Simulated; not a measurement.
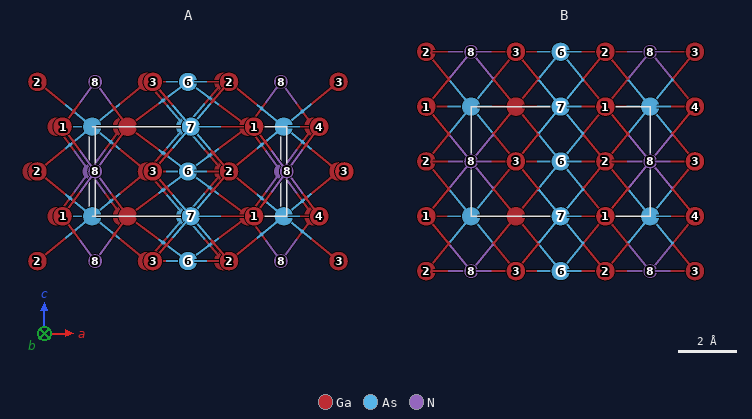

Two geometries of crystalline Ga4As3N (a generated structure, set up in Cmmm) (coarse preliminary run), drawn at one scale. One is the start of a relaxation, the other its converged end. Style: ball-and-stick. Shown: the cell of the calculation, along the b axis.

Level of theory: DFT PBE, scalar-relativistic, plane waves, PAW. Settings: plane-wave cutoff 420 eV; k-point mesh 4 × 4 × 4; occupations gaussian; smearing width 0.1 eV; no spin polarisation; cell and atoms relaxed; force threshold 0.04 eV/Å; at most 70 steps.

### Which one is relaxed?

Structure A is the relaxed one. After 16 accepted moves (19 points after the start) the energy has fallen by 231 meV per atom. The largest force component goes from 1.4 to 0.011 eV/Å. Pressure: −6.20 GPa at the start and 0.05 GPa at the end. The line search rejected the trial steps at points 8, 9 of the run, counted from 0. The SCF was repeated once at an unchanged geometry on a basis and grid sized afresh for the cell, which shifted the energy by 1.7 meV per atom at most. The largest moves relative to the cell, 0.59 Å, are those of Ga atoms. As and N stay in place. The drawn cell changes as follows: a = b 6.594 → 7.129 Å (+8.1 %), c 3.807 → 3.111 Å (−18.3 %), γ 109.5° → 112.7°; the volume changes by −6.6 %. Among the contacts that change: Ga–N 2.692 → 3.467 Å, As–As 3.807 → 3.111 Å, Ga–N 2.692 → 2.083 Å, As–Ga 2.692 → 3.026 Å. Bond angles that change, for instance: As–Ga–As 90.0° → 62.5°, Ga–As–Ga 90.0° → 62.5°, Ga–As–Ga 90.0° → 117.5°. The space group stays Cmmm (No. 65). The run took 4.5 min on 1 thread of Intel(R) Xeon(R) Platinum 8488C (Sapphire Rapids) (shared host), peak memory 0.57 GiB.

Limits of the set-up: the k-point mesh may be coarse for a cell with partly filled bands.
